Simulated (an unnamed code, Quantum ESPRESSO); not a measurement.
# In2S2, 1 layer: the energy at a withheld member of a series

How the rows were computed: Quantum ESPRESSO 7.5, PBE, GBRV ultrasoft. Cell and atoms are first relaxed; each strained cell is then held and the atoms relax in it. A periodic run with 15 Å of vacuum in the starting cell gives the vacuum levels, and bands follow along a path. The series steps biaxial strain. Energies count from the lowest.

```tsv
biaxial strain	energy (eV)
-4 %	0.1114
-3 %	0.0622
-2 %	0.0277
-1 %	0.0073
1 %	0.0050
2 %	0.0214
3 %	0.0484
4 %	0.0855
```

**Question.** What is the energy at 0 %?

**Fit.** The rows at -1 % and 1 % give a slope of (0.0050 − (0.0073))/(1 − (−1)) = −0.00115, so a straight line gives 0.0062 eV. A parabola through these and the row at -2 % gives −0.0003 eV.

What the calculation gave: 0.0000 eV. The line misses by +0.0062 and the parabola by −0.0003 eV. The parabola does better.

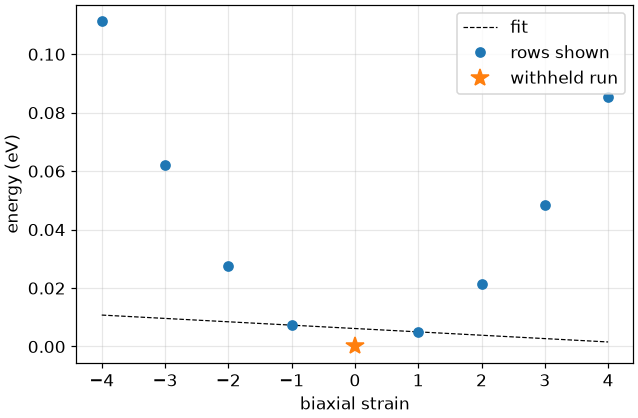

The rows shown, the fit and the withheld run.

Caveats: Semilocal gaps are too small; the 1×1 cell can't ripple over many cells under compression as a free sheet would. No spin-orbit coupling.

Wall times in the study that this comes from, which may hold more runs than are used here (PBE, InS, 4 atoms), all on 4 MPI ranks of Intel Xeon Platinum 8259CL at 2.50GHz (Skylake/Cascade Lake), shared host:

| program | run | k-mesh | cutoff | runs | wall time |
| --- | --- | --- | --- | --- | --- |
| Quantum ESPRESSO's pw.x | relaxation of atoms | 12×12×1 | 50 Ry | 9 | 53 s to 6.6 min each |
| Quantum ESPRESSO's pw.x | SCF | 12×12×1 | 40 Ry | 9 | 31 to 38 s each |
| Quantum ESPRESSO's pp.x | post-processing | – | – | 9 | 1.8 to 2 s each |
| Quantum ESPRESSO's pw.x | bands at fixed density | – | 40 Ry | 9 | 30 to 33 s each |

Each time is that of one step. Some steps read the files of earlier runs, which need not all be listed here.

[Logs are printed without paths, hosts, clocks, repeated set-up lines and the standing remarks that a program may print on its own settings, such as how far it seeks lower states.]
